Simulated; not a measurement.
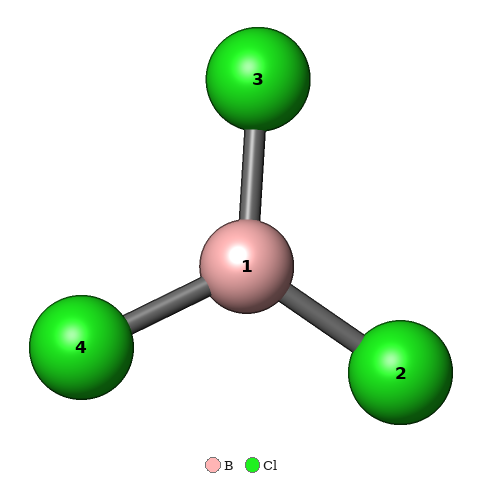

Atoms carry their numbers in the input. Computed geometry: PBE0-D4/def2-TZVP optimisation.

**How are the neighbours of atom 1 arranged?**

B1 has 3 neighbours (Cl2 at 1.74, Cl3 at 1.74, Cl4 at 1.74 Å); the arrangement is trigonal planar.

The PBE0-D4/def2-TZVP relaxation behind this (4 atoms in its input) took 8 s of wall time on 4 threads of AMD EPYC 7R13. The host was shared with other jobs. The program was a development build.
